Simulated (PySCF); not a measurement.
System: C$_{6}$H$_{5}$NOS (SMILES Oc1c[nH]c2ccsc12).

The calculation's input:

```
{"job": {"kind": "uv", "xc": "PBE0", "basis": "def2-SVPD", "nstates": 6, "ntriplets": 2}, "charge": 0, "multiplicity": 1}
O      2.442695    -1.508897    -0.396374
C      1.506630    -0.550415    -0.150253
C      1.770071     0.760010     0.172953
N      0.587866     1.438535     0.351831
C     -0.441237     0.578064     0.145770
C     -1.853668     0.591043     0.159887
C     -2.351920    -0.634381    -0.141750
S     -1.143116    -1.841330    -0.451697
C      0.102499    -0.670641    -0.169181
H      1.991818    -2.336797    -0.595204
H      2.718830     1.242027     0.285101
H      0.513668     2.410891     0.594104
H     -2.463875     1.448398     0.378631
H     -3.380939    -0.926977    -0.205983
```

Run with:

```sh
OMP_NUM_THREADS=1 python probes_run.py task.json out
```

Geometry: GFN2-xTB.

Method: PBE0/def2-SVPD, SCF density, gas phase (PySCF).

What will maps of the electron density and electron localisation function show?

C–C (1.36 Å): the density is about 2.2 e/Å³ at the midpoint; the ELF peaks at about 0.95 between the atoms, as expected for localised, covalent bonding.
C–N (1.36 Å): ρ is about 2.3 e/Å³ halfway; the ELF peaks at about 0.90 between the atoms; localised, covalent bonding.
C–O (1.36 Å): the density is about 2.3 e/Å³ at the midpoint, with its minimum of 1.9 e/Å³ about 0.5 Å from C; the ELF peaks at about 0.90 between the atoms; a polar covalent bond.
C–S (1.73 Å): the density is about 1.4 e/Å³ at the midpoint; the ELF peaks at about 0.90 between the atoms, as expected for a covalent bond.

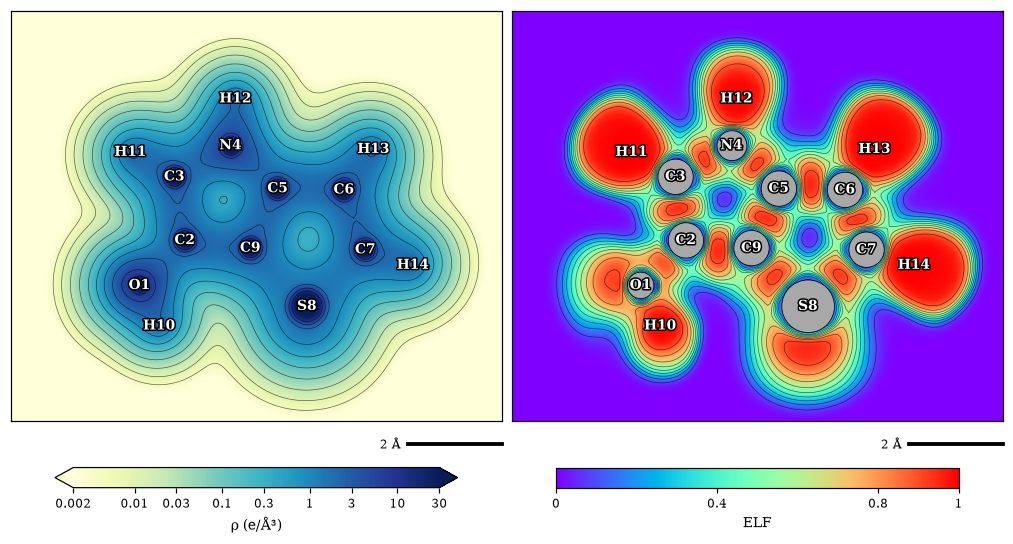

Computed electron density and electron localisation function on the molecular plane, in this order. Grey discs cover the atomic cores in the ELF map. 

Timing: the TDDFT PBE0/def2-SVPD run behind this (14 atoms in its input) took 66 s on one thread of Arm Neoverse V1, with a peak memory of 0.87 GiB. The host was shared with other jobs, which can slow a run.
